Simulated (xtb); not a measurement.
## Run report: GeNH2F3, molecular dynamics

GeNH2F3, computed with GFN2-xTB (xtb 6.7.1).

The geometry was optimised with GFN2-xTB.

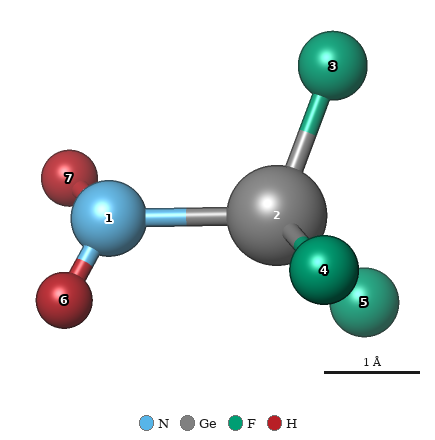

**Figure 1.** The starting structure (ball-and-stick view, seen at a tilt; atoms are numbered from 1 in the order of the input). Sticks mark near contacts.

## Summary

| quantity | value |
| --- | --- |
| outcome | finished |
| trajectory | 10 frames kept, 180 fs |
| electrons treated | 32 |
| potential energy (first step) | −20.190069 hartree |
| dispersion energy (first step) | −0.003223 hartree |
| basis functions (first step) | 28 |
| hardware | 1 thread of Intel Xeon @ 2.70GHz, 189 GiB of memory available, shared host |
| wall time | 1.3 s |
| peak memory | 0.073 GiB |

## Notes

Settings chosen away from the usual ones: method = gfn2-xtb; task = md; geo = {"prev": "A"}; x = {"md_temperature": 300, "md_time": 0.2, "time_step": 0.5, "md_dump": 20, "hydrogen_mass": 1, "shake": 0, "nvt": "false"}. So short a trajectory is not equilibrated.

## The input (mol.xyz)
```
7
F3GeH2N
N     -0.37439     0.55429     0.96120
Ge     0.14069    -0.39046    -0.44716
F      1.13711    -1.67562     0.02240
F     -1.19782    -1.03249    -1.26063
F      1.03634     0.39410    -1.67758
H     -1.08649     1.25654     0.81685
H      0.34454     0.89362     1.58491
```

## File .CHRG
```
0
```

## File .UHF
```
0
```

## File input.inp
```
$md
   temp=300
   time=0.2
   step=0.5
   dump=20
   hmass=1
   shake=0
   nvt=false
$end
```

Launch command:
```bash
xtb mol.xyz --md -I input.inp | tee run.log
```

## The program's output
```
* xtb version 6.7.1
   ID    Z sym.   atoms
    1    7 N      1
    2   32 Ge     2
    3    9 F      3-5
    4    1 H      6, 7

           -------------------------------------------------
          |                Calculation Setup                |
           -------------------------------------------------

          program call               : xtb mol.xyz --md -I input.inp
          coordinate file            : mol.xyz
          omp threads                :                     1

           -------------------------------------------------
          |                 G F N 2 - x T B                 |
           -------------------------------------------------

      * Hamiltonian:
        H0-scaling (s, p, d)           1.850000    2.230000    2.230000
        zeta-weighting                 0.500000
      * Dispersion:
        s8                             2.700000
        a1                             0.520000
        a2                             5.000000
        s9                             5.000000
      * Repulsion:
        kExp                           1.500000    1.000000
        rExp                           1.000000
      * Coulomb:
        alpha                          2.000000
        third order                    shell-resolved
        anisotropic                    true
        a3                             3.000000
        a5                             4.000000
        cn-shift                       1.200000
        cn-exp                         4.000000
        max-rad                        5.000000

          ...................................................
          :                      SETUP                      :
          :.................................................:
          :  # basis functions                  28          :
          :  # atomic orbitals                  27          :
          :  # shells                           13          :
          :  # electrons                        32          :
          :  max. iterations                   250          :
          :  Hamiltonian                  GFN2-xTB          :
          :  restarted?                      false          :
          :  GBSA solvation                  false          :
          :  PC potential                    false          :
          :  electronic temp.          300.0000000     K    :
          :  accuracy                    1.0000000          :
          :  -> integral cutoff          0.2500000E+02      :
          :  -> integral neglect         0.1000000E-07      :
          :  -> SCF convergence          0.1000000E-05 Eh   :
          :  -> wf. convergence          0.1000000E-03 e    :
          :  Broyden damping             0.4000000          :
          :  net charge                          0          :
          :  unpaired electrons                  0          :
          ...................................................

 iter      E             dE          RMSdq      gap      omega  full diag
   1    -19.1017712 -0.191018E+02  0.126E+01    5.69       0.0  T
   2    -19.0468563  0.549149E-01  0.116E+01   11.24       1.0  T
   3    -20.2495653 -0.120271E+01  0.326E+00    7.48       1.0  T
   4    -20.2336468  0.159184E-01  0.187E+00    7.35       1.0  T
   5    -20.2453914 -0.117446E-01  0.969E-01    6.85       1.0  T
   6    -20.2515452 -0.615382E-02  0.129E-01    7.06       1.0  T
   7    -20.2516581 -0.112907E-03  0.494E-02    7.04       1.0  T
   8    -20.2516585 -0.404896E-06  0.181E-02    7.04       2.1  T
   9    -20.2516593 -0.751954E-06  0.691E-03    7.04       5.5  T
  10    -20.2516593 -0.248850E-07  0.152E-03    7.03      24.8  T
  11    -20.2516593 -0.410655E-08  0.561E-04    7.03      67.4  T
  12    -20.2516593 -0.716533E-09  0.180E-04    7.03     210.2  T

   *** convergence criteria satisfied after 12 iterations ***

         #    Occupation            Energy/Eh            Energy/eV
      -------------------------------------------------------------
         1        2.0000           -0.8479926             -23.0751
       ...           ...                  ...                  ...
        10        2.0000           -0.5281029             -14.3704
        11        2.0000           -0.5276426             -14.3579
        12        2.0000           -0.5188997             -14.1200
        13        2.0000           -0.5188106             -14.1176
        14        2.0000           -0.5171108             -14.0713
        15        2.0000           -0.5169145             -14.0660
        16        2.0000           -0.4661443             -12.6844 (HOMO)
        17                         -0.2076306              -5.6499 (LUMO)
        18                         -0.0765324              -2.0826
        19                         -0.0745747              -2.0293
        20                         -0.0236742              -0.6442
        21                          0.0390725               1.0632
       ...                                ...                  ...
        27                          0.8871176              24.1397
      -------------------------------------------------------------
                  HL-Gap            0.2585137 Eh            7.0345 eV
             Fermi-level           -0.3368874 Eh           -9.1672 eV

 SCC (total)                   0 d,  0 h,  0 min,  0.005 sec
 SCC setup                      ...        0 min,  0.000 sec (  1.651%)
 Dispersion                     ...        0 min,  0.000 sec (  0.589%)
 classical contributions        ...        0 min,  0.000 sec (  0.296%)
 integral evaluation            ...        0 min,  0.001 sec ( 15.720%)
 iterations                     ...        0 min,  0.002 sec ( 53.035%)
 molecular gradient             ...        0 min,  0.001 sec ( 25.866%)
 printout                       ...        0 min,  0.000 sec (  2.698%)

         :::::::::::::::::::::::::::::::::::::::::::::::::::::
         ::                     SUMMARY                     ::
         :::::::::::::::::::::::::::::::::::::::::::::::::::::
         :: total energy             -20.190068966419 Eh    ::
         :: gradient norm              0.000028908008 Eh/a0 ::
         :: HOMO-LUMO gap              7.034515712681 eV    ::
         ::.................................................::
         :: SCC energy               -20.251658097964 Eh    ::
         :: -> isotropic ES            0.025542052512 Eh    ::
         :: -> anisotropic ES         -0.001726611754 Eh    ::
         :: -> anisotropic XC         -0.001208683176 Eh    ::
         :: -> dispersion             -0.003222556564 Eh    ::
         :: repulsion energy           0.061589131545 Eh    ::
         :: add. restraining           0.000000000000 Eh    ::
         :: total charge               0.000000000000 e     ::
         :::::::::::::::::::::::::::::::::::::::::::::::::::::

           -------------------------------------------------
          |                Property Printout                |
           -------------------------------------------------

    * Orbital Energies and Occupations

         #    Occupation            Energy/Eh            Energy/eV
      -------------------------------------------------------------
         1        2.0000           -0.8479926             -23.0751
       ...           ...                  ...                  ...
         4        2.0000           -0.6821158             -18.5613
         5        2.0000           -0.6347358             -17.2720
         6        2.0000           -0.5795865             -15.7714
         7        2.0000           -0.5549560             -15.1011
         8        2.0000           -0.5480139             -14.9122
         9        2.0000           -0.5451214             -14.8335
        10        2.0000           -0.5281029             -14.3704
        11        2.0000           -0.5276426             -14.3579
        12        2.0000           -0.5188997             -14.1200
        13        2.0000           -0.5188106             -14.1176
        14        2.0000           -0.5171108             -14.0713
        15        2.0000           -0.5169145             -14.0660
        16        2.0000           -0.4661443             -12.6844 (HOMO)
        17                         -0.2076306              -5.6499 (LUMO)
        18                         -0.0765324              -2.0826
        19                         -0.0745747              -2.0293
        20                         -0.0236742              -0.6442
        21                          0.0390725               1.0632
        22                          0.0906786               2.4675
        23                          0.0960290               2.6131
        24                          0.1544043               4.2016
        25                          0.7437457              20.2384
        26                          0.8299504              22.5841
        27                          0.8871176              24.1397
      -------------------------------------------------------------
                  HL-Gap            0.2585137 Eh            7.0345 eV
             Fermi-level           -0.3368874 Eh           -9.1672 eV

     #   Z          covCN         q      C6AA      α(0)
     1   7 N        2.555    -0.306    27.897     7.844
     2  32 Ge       2.988     0.497   205.910    27.862
     3   9 F        0.717    -0.207    11.316     3.972
     4   9 F        0.717    -0.207    11.319     3.973
     5   9 F        0.717    -0.218    11.433     3.993
     6   1 H        0.861     0.221     1.006     1.571
     7   1 H        0.861     0.221     1.006     1.571

 Mol. C6AA /au·bohr⁶  :        968.009699
 Mol. C8AA /au·bohr⁸  :      43131.647694
 Mol. α(0) /au        :         50.786857

Wiberg/Mayer (AO) data.
largest (>0.10) Wiberg bond orders for each atom

 ---------------------------------------------------------------------------
     #   Z sym  total        # sym  WBO       # sym  WBO       # sym  WBO
 ---------------------------------------------------------------------------
     1   7 N    3.248 --     2 Ge   1.147     7 H    0.918     6 H    0.918
                             5 F    0.101
     2  32 Ge   4.472 --     1 N    1.147     3 F    1.101     4 F    1.101
                             5 F    1.067
     3   9 F    1.301 --     2 Ge   1.101
     4   9 F    1.301 --     2 Ge   1.101
     5   9 F    1.285 --     2 Ge   1.067     1 N    0.101
     6   1 H    0.951 --     1 N    0.918
     7   1 H    0.951 --     1 N    0.918
 ---------------------------------------------------------------------------

Topologies differ in total number of bonds
Writing topology from bond orders to xtbtopo.mol

molecular dipole:
                 x           y           z       tot (Debye)
 q only:       -0.364       1.107       1.203
   full:       -0.285       1.292       1.142       4.443
molecular quadrupole (traceless):
                xx          xy          yy          xz          yz          zz
 q only:       -0.601      -0.795       0.557       0.345       1.849       0.044
  q+dip:       -0.789      -1.105       1.110       0.822       2.627      -0.321
   full:       -0.704      -1.134       1.385       1.196       2.687      -0.682

           -------------------------------------------------
          | TOTAL ENERGY              -20.190068966419 Eh   |
          | GRADIENT NORM               0.000028908008 Eh/α |
          | HOMO-LUMO GAP               7.034515712681 eV   |
           -------------------------------------------------
           -------------------------------------------------
          |               Molecular Dynamics                |
           -------------------------------------------------
 trajectories on xtb.trj or xtb.trj.<n>

 MD time /ps        :    0.20
 dt /fs             :    0.50
 SCC accuracy       :    2.00
 temperature /K     :  300.00
 max steps          :   400
 block length (av.) :  5000
 dumpstep(trj) /fs  :   20.00    40
 dumpstep(coords)/fs: 1000.00  2000
 H atoms mass (amu) :     1
 # deg. of freedom  :    21
 SHAKE off
         time (ps)    <Epot>      Ekin   <T>   T     Etot       error
      0    0.00      0.00000   0.0371    0.    0.   -20.15302    0.0000
    200    0.10    -20.07500   0.0235  484.  708.   -20.15934    0.0002
 average properties
 Epot               :  -20.124883361473692
 Epot (accurate SCC):  -20.175053426418728
 Ekin               :   1.5943025045221326E-002
 Etot               :  -20.108940336428471
 T                  :   479.46798803282780
 normal exit of md()

------------------------------------------------------------------------
------------------------------------------------------------------------
 total:
 *  cpu-time:     0 d,  0 h,  0 min,  1.226 sec
 * ratio c/w:     0.999 speedup
 SCF:
 *  cpu-time:     0 d,  0 h,  0 min,  0.005 sec
 * ratio c/w:     0.987 speedup
 MD:
 *  cpu-time:     0 d,  0 h,  0 min,  1.209 sec
 * ratio c/w:     1.000 speedup
```

## Trajectory as extended XYZ (Å, eV, eV/Å), 10 frames, from step=0 to step=9
```
7
Properties=species:S:1:pos:R:3 step=0 time_fs=0.0 energy=-549.39977
N    -0.3744    0.5543    0.9612
Ge    0.1407   -0.3905   -0.4472
F     1.1371   -1.6756    0.0224
F    -1.1978   -1.0325   -1.2606
F     1.0363    0.3941   -1.6776
H    -1.0865    1.2565    0.8168
H     0.3445    0.8936    1.5849
7
Properties=species:S:1:pos:R:3 step=1 time_fs=20.0 energy=-549.12853
N    -0.3072    0.5372    1.0021
Ge    0.1371   -0.3512   -0.4573
F     1.0836   -1.6325    0.0303
F    -1.2562   -1.1257   -1.2393
F     1.1414    0.3742   -1.7402
H    -1.2606    0.8121    1.0784
H    -0.1834    0.1140    1.9194
7
Properties=species:S:1:pos:R:3 step=2 time_fs=40.0 energy=-548.92547
N    -0.3202    0.5185    1.0681
Ge    0.1319   -0.3120   -0.5064
F     1.1033   -1.6736    0.0486
F    -1.2188   -1.1429   -1.1870
F     1.1245    0.3081   -1.6781
H    -1.2706    0.8002    1.2404
H    -0.3756   -0.0954    1.8817
7
Properties=species:S:1:pos:R:3 step=3 time_fs=60.0 energy=-549.11503
N    -0.3520    0.4431    0.9759
Ge    0.1216   -0.3232   -0.4807
F     1.0897   -1.6482    0.0244
F    -1.1716   -1.1206   -1.1848
F     1.1153    0.3165   -1.6827
H    -0.8736    1.2896    1.1727
H    -0.0343    0.2177    1.8776
7
Properties=species:S:1:pos:R:3 step=4 time_fs=80.0 energy=-549.19483
N    -0.4399    0.5552    1.0149
Ge    0.1343   -0.3829   -0.4442
F     1.0899   -1.6272    0.0018
F    -1.1784   -1.0871   -1.2591
F     1.0930    0.3881   -1.7292
H    -0.3227    1.5622    0.8445
H     0.2650    0.3136    1.7314
7
Properties=species:S:1:pos:R:3 step=5 time_fs=100.0 energy=-549.20399
N    -0.3455    0.6942    0.9697
Ge    0.1295   -0.4023   -0.4376
F     1.1927   -1.7543    0.0315
F    -1.1808   -1.0427   -1.3415
F     0.9839    0.4285   -1.6743
H    -0.5484    1.6742    0.7525
H    -0.3182    0.4677    1.9361
7
Properties=species:S:1:pos:R:3 step=6 time_fs=120.0 energy=-549.03603
N    -0.2101    0.7500    0.7831
Ge    0.1376   -0.4218   -0.4061
F     1.1883   -1.7728    0.0331
F    -1.1584   -0.9998   -1.3829
F     0.8658    0.4644   -1.5923
H    -1.0097    1.4017    0.6059
H    -0.4388    0.2276    1.6082
7
Properties=species:S:1:pos:R:3 step=7 time_fs=140.0 energy=-548.84524
N    -0.2411    0.8012    0.8793
Ge    0.1628   -0.4808   -0.4156
F     1.0984   -1.7024    0.0198
F    -1.1439   -1.0031   -1.3815
F     0.8587    0.5416   -1.6229
H    -0.9034    1.5152    0.5263
H    -0.3769    0.9418    1.8410
7
Properties=species:S:1:pos:R:3 step=8 time_fs=160.0 energy=-548.98264
N    -0.3017    0.6909    0.7756
Ge    0.1404   -0.4191   -0.4128
F     1.1400   -1.8147    0.0624
F    -1.1400   -1.0553   -1.3433
F     0.8919    0.5643   -1.6456
H    -0.3096    1.7252    0.8253
H     0.0201    0.4906    1.6814
7
Properties=species:S:1:pos:R:3 step=9 time_fs=180.0 energy=-549.07727
N    -0.3692    0.6657    0.9834
Ge    0.1427   -0.3780   -0.4763
F     1.1086   -1.8220    0.0783
F    -1.1281   -1.1318   -1.2722
F     0.9404    0.5190   -1.6538
H     0.1047    1.6169    0.8076
H    -0.1765    0.4216    1.9043
```

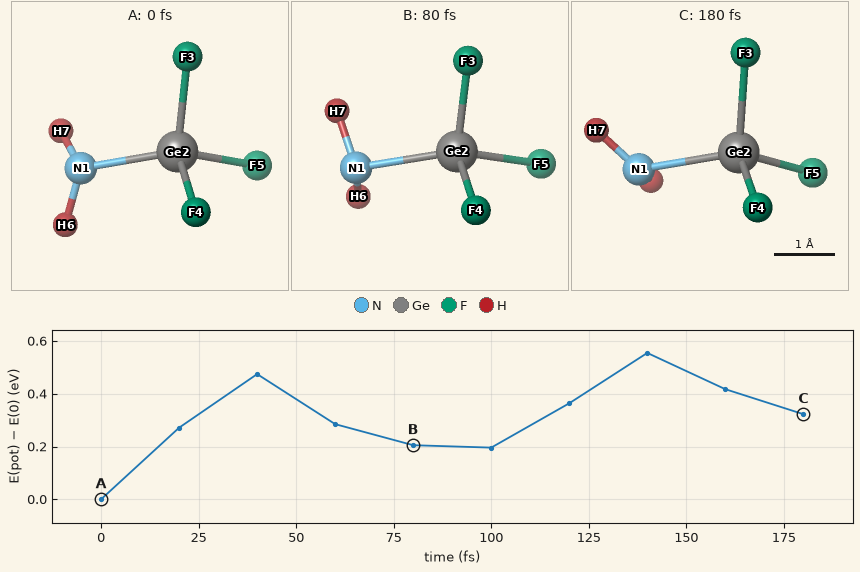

**Figure 2.** Frames of the molecular dynamics (ball-and-stick, seen at a tilt) above the curves, on which the letters mark them. The trajectory kept here has 10 frames over 180 fs. The potential energy ends 0.322 eV above its first value. After an unweighted best fit of the last frame on the first, the root-mean-square displacement is 0.52 Å, and H6 has moved furthest (0.98 Å).
